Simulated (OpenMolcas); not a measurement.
# GeF3 (SMILES [F][Ge]([F])[F]) at UHF/STO-3G (PCM acetone)

What is the vertical electron affinity of GeF3 at UHF/STO-3G (PCM acetone)? 

Program for the calculation: OpenMolcas 26.06.

5 further runs of the same task are left out: 2 that didn't finish, 3 set aside as unsound or not needed.

## (1) Starting point

GeF3: 4 atoms, total charge 0, spin state doublet. SMILES: `[F][Ge]([F])[F]`. The shape is that of a PBE0-D4/def2-TZVP optimisation.

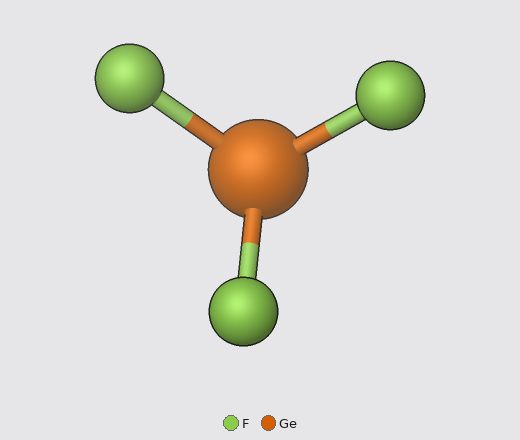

Viewed from a chosen angle; fluorine green, germanium orange.

## (2) Energy and one-electron properties at UHF/STO-3G (PCM acetone)

The input, run.input:

```
* F3Ge Hartree-Fock
>>> EXPORT MOLCAS_PRINT=2
&GATEWAY
Coord
4
angstrom
F        0.773000      -0.481700       1.324200
Ge       0.320400      -0.234700      -0.317300
F       -1.293100      -0.812000      -0.471700
F        0.255200       1.468100      -0.555500
Basis = STO-3G
Group = NoSym
RF-Input
PCM-Model
Solvent=acetone
End of RF-Input
&SEWARD
&SCF
UHF
Spin = 2
PrOrbitals = 1 2
```

On the command line:

```console
export MOLCAS_MEM=1860
pymolcas run.input > run.log
```

The program printed:

```text
--- Start Module: gateway ---

                                              &GATEWAY

                       available to each process: 1.9 GB of memory, 1 thread

++    Symmetry information:
      ---------------------

                    Character Table for C1

                             E
                    a        1  x, y, xy, Rz, z, xz, Ry, yz, Rx, I
--

++    Basis set information:
      ----------------------

      Basis set label: F.STO-3G.........

      Electronic valence basis set:
      ------------------
      Associated Effective Charge   9.000000 au
      Associated Actual Charge      9.000000 au
      Nuclear Model: Point charge

      Shell  nPrim  nBasis  Cartesian Spherical Contaminant
         s       6       2        X
         p       3       1        X

      Basis set label: GE.STO-3G.........

      Electronic valence basis set:
      ------------------
      Associated Effective Charge  32.000000 au
      Associated Actual Charge     32.000000 au
      Nuclear Model: Point charge

      Shell  nPrim  nBasis  Cartesian Spherical Contaminant
         s      12       4        X
         p       9       3        X
         d       3       1                 X

      Basis set label: F.STO-3G.........

      Electronic valence basis set:
      ------------------
      Associated Effective Charge   9.000000 au
      Associated Actual Charge      9.000000 au
      Nuclear Model: Point charge

      Shell  nPrim  nBasis  Cartesian Spherical Contaminant
         s       6       2        X
         p       3       1        X
--

++    Molecular structure info:
      -------------------------

                    ************************************************
                    **** Cartesian Coordinates / bohr, angstrom ****
                    ************************************************

     Center  Label                x              y              z                     x              y              z
        1      F1               1.460758      -0.910281       2.502375              0.773000      -0.481700       1.324200
        2      GE2              0.605468      -0.443519      -0.599610              0.320400      -0.234700      -0.317300
        3      F3              -2.443605      -1.534458      -0.891384             -1.293100      -0.812000      -0.471700
        4      F4               0.482258       2.774307      -1.049743              0.255200       1.468100      -0.555500

                    ***************************************
                    *    InterNuclear Distances / bohr    *
                    ***************************************

               1 F1            2 GE2           3 F3            4 F4
    1 F1       0.000000
    2 GE2      3.251415        0.000000
    3 F3       5.210686        3.251481        0.000000
    4 F4       5.210681        3.251492        5.210682        0.000000

                    *******************************************
                    *    InterNuclear Distances / angstrom    *
                    *******************************************

               1 F1            2 GE2           3 F3            4 F4
    1 F1       0.000000
    2 GE2      1.720575        0.000000
    3 F3       2.757376        1.720609        0.000000
    4 F4       2.757374        1.720616        2.757374        0.000000
--

            Nuclear Potential Energy            312.36151795 au

--- Stop Module: gateway /rc=_RC_ALL_IS_WELL_ ---

--- Start Module: seward ---

                                              &SEWARD

                       available to each process: 1.9 GB of memory, 1 thread

               SEWARD will generate:
                  Multipole Moment integrals up to order  2
                  Kinetic Energy integrals
                  Nuclear Attraction integrals (point charge)
                  One-Electron Hamiltonian integrals
                  Velocity integrals
                  Reaction Field integrals (PCM)
                  Orbital angular momentum around (  0.2692  -0.2026  -0.2571 )
                  Velocity quadrupole around (  0.2692  -0.2026  -0.2571 )
                  Two-Electron Repulsion integrals

                   Integrals are discarded if absolute value <: 1.00E-14
                   Integral cutoff threshold is set to       <: 1.00E-16

            Nuclear Potential Energy            312.36151795 au

      Basis set specifications :
      Symmetry species         a
      Basis functions           33

--- Stop Module: seward /rc=_RC_ALL_IS_WELL_ ---

--- Start Module: scf ---

                                                &SCF

                       available to each process: 1.9 GB of memory, 1 thread

++    Input section:
      --------------

      Header of the integral files:

      Cartesian coordinates in angstrom:
      -----------------------------------------------------
      No.  Label        X            Y            Z
      -----------------------------------------------------
       1   F1         0.77300000  -0.48170000   1.32420000
       2   GE2        0.32040000  -0.23470000  -0.31730000
       3   F3        -1.29310000  -0.81200000  -0.47170000
       4   F4         0.25520000   1.46810000  -0.55550000
      -----------------------------------------------------
      Nuclear repulsion energy =  312.36151795
--

++    Orbital specifications:
      -----------------------

[... 44 lines left out ...]
++ Convergence information
                               UHF SCF        iterations: Energy and convergence statistics
[... 17 lines left out ...]
       Convergence after  10 Iterations
[... 3 lines left out ...]
 *                                             SCF/KS-DFT Program, Final results                                             *
 *                                                       Final Results                                                       *
[... 43 lines left out ...]
      All orbitals with orbital energies smaller than  E(LUMO)+0.5 are printed

++    Molecular orbitals:
      -------------------

      Title: UHF orbitals (beta)

      Molecular orbitals for symmetry species 1: a

      Basis set list:
        1 F1     1s                 10 GE2    2px                19 GE2    3d2-               28 F3     2pz
        2 F1     2s                 11 GE2    3px                20 GE2    3d1-               29 F4     1s
        3 F1     2px                12 GE2    4px                21 GE2    3d0                30 F4     2s
        4 F1     2py                13 GE2    2py                22 GE2    3d1+               31 F4     2px
        5 F1     2pz                14 GE2    3py                23 GE2    3d2+               32 F4     2py
        6 GE2    1s                 15 GE2    4py                24 F3     1s                 33 F4     2pz
        7 GE2    2s                 16 GE2    2pz                25 F3     2s
        8 GE2    3s                 17 GE2    3pz                26 F3     2px
        9 GE2    4s                 18 GE2    4pz                27 F3     2py

  Index Energy  Occupation Coefficients ...

    1 -400.5806    1.0000          6 GE2    1s     ( 0.994),

    2  -50.4241    1.0000          7 GE2    2s     ( 1.062),
[... 46 lines of this table left out ...]
                                  26 F3     2px    (-0.216),    27 F3     2py    ( 0.289),    28 F3     2pz    ( 0.360),    31 F4     2px    (-0.336),
                                  33 F4     2pz    ( 0.366),

   25   -0.4248    1.0000          3 F1     2px    (-0.325),     4 F1     2py    (-0.478),    27 F3     2py    ( 0.409),    28 F3     2pz    (-0.394),
                                  31 F4     2px    ( 0.433),    33 F4     2pz    ( 0.376),

[... 6 lines of this table left out ...]
   29   -0.3764    1.0000          3 F1     2px    ( 0.275),     4 F1     2py    ( 0.404),    26 F3     2px    ( 0.444),    28 F3     2pz    (-0.257),
                                  32 F4     2py    ( 0.507),

   30    0.1645    0.0000          8 GE2    3s     ( 0.647),    11 GE2    3px    ( 0.406),    17 GE2    3pz    (-0.414),

   31    0.4723    0.0000          5 F1     2pz    (-0.359),     8 GE2    3s     (-0.694),    11 GE2    3px    ( 0.510),    14 GE2    3py    (-0.365),
[... 4 lines of this table left out ...]
   33    0.5117    0.0000         11 GE2    3px    (-0.832),    17 GE2    3pz    (-0.584),    26 F3     2px    (-0.475),

--

++    Molecular charges:
      ------------------

      Mulliken charges per centre and basis function type
      ---------------------------------------------------

                            F1                      GE2                     F3                      F4
                     alpha        beta       alpha        beta       alpha        beta       alpha        beta
      1s           0.9996      0.9996      1.0000      1.0000      0.9996      0.9996      0.9996      0.9996
      2s           0.9814      0.9800      0.9997      0.9994      0.9814      0.9800      0.9814      0.9800
      2px          0.9575      0.9587      0.9998      0.9998      0.8157      0.6997      0.9789      0.9615
[... 18 lines of this table left out ...]
      Charge           -0.3165                  0.9495                 -0.3165                 -0.3165

      Total electronic charge=   59.000000

      Total            charge=   -0.000000
--

++    Molecular orbitals:
      -------------------

      Title: Natural orbitals

      Molecular orbitals for symmetry species 1: a

      Basis set list:
        1 F1     1s                 10 GE2    2px                19 GE2    3d2-               28 F3     2pz
        2 F1     2s                 11 GE2    3px                20 GE2    3d1-               29 F4     1s
        3 F1     2px                12 GE2    4px                21 GE2    3d0                30 F4     2s
        4 F1     2py                13 GE2    2py                22 GE2    3d1+               31 F4     2px
        5 F1     2pz                14 GE2    3py                23 GE2    3d2+               32 F4     2py
        6 GE2    1s                 15 GE2    4py                24 F3     1s                 33 F4     2pz
        7 GE2    2s                 16 GE2    2pz                25 F3     2s
        8 GE2    3s                 17 GE2    3pz                26 F3     2px
        9 GE2    4s                 18 GE2    4pz                27 F3     2py

  Index Energy  Occupation Coefficients ...

    1 -400.5815    2.0000          6 GE2    1s     ( 0.994),

    2  -50.4252    2.0000          7 GE2    2s     ( 1.062),
[... 40 lines of this table left out ...]
   22   -0.4805    2.0000          4 F1     2py    (-0.368),    11 GE2    3px    (-0.244),    27 F3     2py    ( 0.422),    31 F4     2px    (-0.470),
                                  33 F4     2pz    (-0.397),

   23   -0.4805    2.0000          3 F1     2px    (-0.420),     4 F1     2py    (-0.433),    14 GE2    3py    (-0.280),    26 F3     2px    ( 0.231),
                                  27 F3     2py    (-0.292),    28 F3     2pz    ( 0.445),    32 F4     2py    ( 0.260),

[... 4 lines of this table left out ...]
   26   -0.4048    2.0000          3 F1     2px    ( 0.399),    27 F3     2py    ( 0.434),    28 F3     2pz    ( 0.289),    31 F4     2px    ( 0.508),
                                  33 F4     2pz    ( 0.313),

   27   -0.5172    1.9982          3 F1     2px    ( 0.267),     5 F1     2pz    (-0.333),     8 GE2    3s     ( 0.476),    26 F3     2px    ( 0.324),
                                  28 F3     2pz    (-0.280),    31 F4     2px    ( 0.280),    32 F4     2py    (-0.248),    33 F4     2pz    (-0.277),

   28   -0.4489    1.9978          3 F1     2px    (-0.382),     5 F1     2pz    ( 0.564),    26 F3     2px    ( 0.311),    31 F4     2px    ( 0.341),

   29   -0.4488    1.9978         26 F3     2px    ( 0.462),    28 F3     2pz    (-0.426),    31 F4     2px    (-0.296),    32 F4     2py    ( 0.396),
                                  33 F4     2pz    ( 0.418),

   30   -0.0465    1.0000          8 GE2    3s     ( 0.636),    11 GE2    3px    ( 0.414),    17 GE2    3pz    (-0.422),

   31    0.4802    0.0022         11 GE2    3px    ( 0.604),    14 GE2    3py    ( 0.892),

   32    0.4802    0.0022          5 F1     2pz    ( 0.500),    11 GE2    3px    ( 0.586),    17 GE2    3pz    ( 0.828),

   33    0.4618    0.0018          8 GE2    3s     ( 0.719),    11 GE2    3px    (-0.499),    17 GE2    3pz    ( 0.512),    32 F4     2py    ( 0.399),

--

++    Molecular properties:
      ---------------------

      Charge (e):
                      =   -0.0000
      Dipole Moment (debye):
      Origin of the operator (angstrom)=    0.1425   -0.1072   -0.1361
                   X=  1.1461E+00               Y= -8.2117E-01               Z= -1.1673E+00           Total=  1.8304E+00
      Quadrupole Moment (debye*angstrom):
      Origin of the operator (angstrom)=    0.1425   -0.1072   -0.1361
                  XX= -2.8259E+01              XY= -1.3930E+00              XZ= -1.9806E+00              YY= -2.9205E+01
                  YZ=  1.4190E+00              ZZ= -2.8186E+01
      In traceless form (debye*angstrom)
                  XX=  4.3674E-01              XY= -2.0894E+00              XZ= -2.9708E+00              YY= -9.8250E-01
                  YZ=  2.1285E+00              ZZ=  5.4575E-01
--

--- Stop Module: scf /rc=_RC_ALL_IS_WELL_ ---
--- Module scf spent 1 second ---

.##################.
.# Happy landing! #.
.##################.

    Timing: Wall=2.54 User=2.08 System=0.40
```

Wall time 2.7 s (1 thread of Arm Neoverse V2, shared host); peak memory 0.37 GiB.

Atomic charges (e):

```csv
atom,Mulliken
F1,-0.317
Ge2,+0.950
F3,-0.317
F4,-0.317
```

(Continued in part 2 of 2.)
